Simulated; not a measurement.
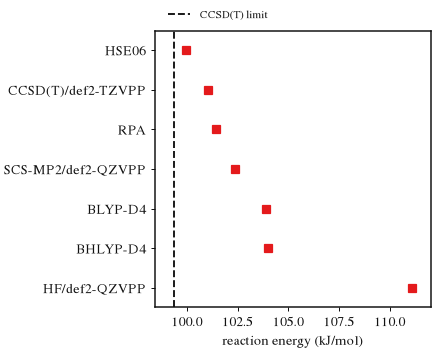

Electronic reaction energy of AlNH₃OF ([NH2][Al]([OH])[F]) + NH₃ (N) → AlN₂H₅O ([NH2][Al]([NH2])[OH]) + HF (F) (SMILES in brackets) at several levels (functionals in def2-TZVPP unless a basis is named), isolated molecules at PBE0-D4 triple-zeta geometries, minima by their frequencies, no zero-point or thermal terms. The line is frozen-core CCSD(T) at the basis limit (MP2 extrapolated from triple and quadruple zeta, plus CCSD(T) less MP2 in a smaller set). RPA holds a correlation term that converges slowly with the basis, so part of the distance to the limit is basis error. No dispersion term is added to HSE06. The distance of CCSD(T)/def2-TZVPP and SCS-MP2/def2-QZVPP to the limit includes basis error.

Which level comes closest to the line (CCSD(T) limit), and which misses most?

Answer. Closest HSE06 (100.0 kJ/mol), against 99.3 kJ/mol; farthest HF/def2-QZVPP (111.1 kJ/mol).

What range do the values span, the line included?

Answer. From 99.3 kJ/mol (CCSD(T) limit) to 111.1 kJ/mol (HF/def2-QZVPP).
